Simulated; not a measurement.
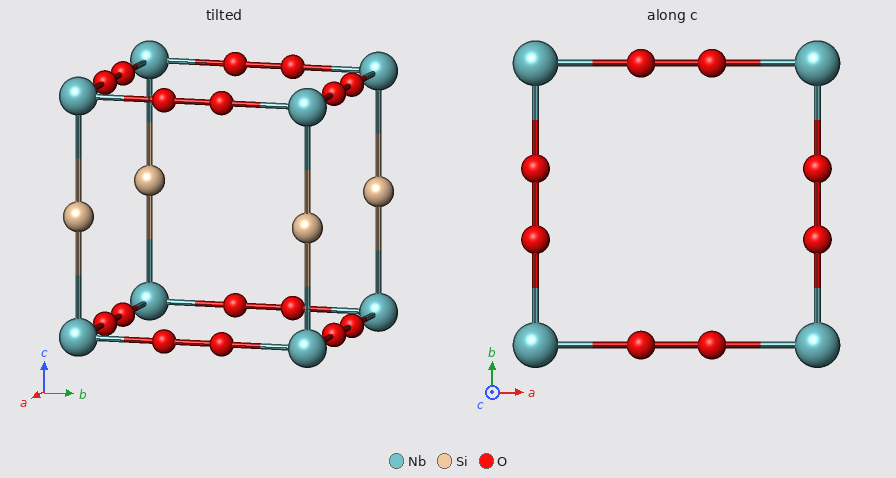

View slightly off an axis and along the c axis, drawn as a ball-and-stick model. One conventional unit cell is framed, with atoms on its boundary repeated. Cell: a = 5.20 Å, b = 5.20 Å, c = 5.30 Å, α = 90.00°, β = 90.00°, γ = 90.00°.

The initial geometry was a random cell made by a generator, so it need not be a real form of the compound. Earlier steps of the study, as a rule a relaxation of our own, may have changed the cell and positions, so they can lie some per cent off the listed ones. It went into a calculation with the program.

Q: Caption:

A: Formula: NbSiO4. Space group: P4/mmm (No. 123). Lattice: primitive tetragonal. Cell content 1 Nb, 1 Si, 4 O; Z = 1. Around each Nb lie four O and two Si in a distorted octahedral arrangement (about 1.9 Å to O, 2.6 Å to Si). Si is surrounded by two Nb in a linear arrangement at about 2.6 Å. About every O there is one Nb and one O in a nearly linear arrangement (about 1.9 Å to Nb, 1.3 Å to O). The bonds build a three-dimensional framework.

The numbers come from an electronic-structure code, DFT PBE, scalar-relativistic, plane waves, PAW, using a kinetic-energy cutoff of 420 eV, an 8×8×8 mesh of k-points, Gaussian smearing of 0.1 eV, no spin polarisation.

Q: Predict the gap.

A: A metal: bands cross the Fermi level.

Q: What does a Bader analysis give?

A: Nb +2.00 e; Si -0.02 e; O -0.50 e.

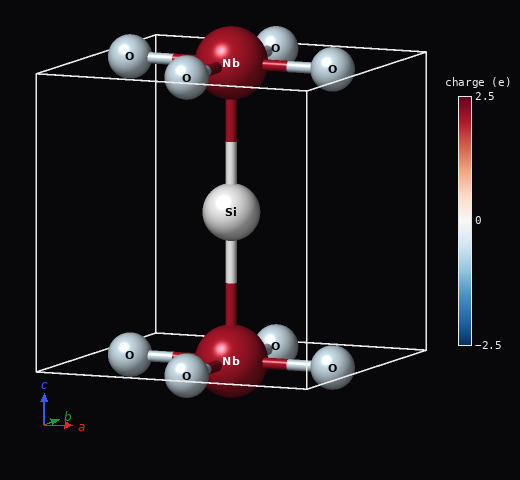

The atoms coloured by those charges. The run's cell of 6 atoms is drawn, so axes and origin can differ from the first picture.

Q: Is the structure in equilibrium?

A: Yes. The largest force is 0.01 eV/Å. The pressure is 0.0 GPa, close to zero.

The PBE single point behind this (6 atoms in its input) took 3.9 min of wall time on one thread of Intel Xeon at 2.5 GHz (Skylake/Cascade Lake), with a peak memory of 0.7 GiB. Command: `dft run input.yaml --threads 1 --pin off --max-ram 2560MiB --backend cpu --events-out ev --progress --plain --runs-dir out`. The host was shared with other jobs. The program was a development build.
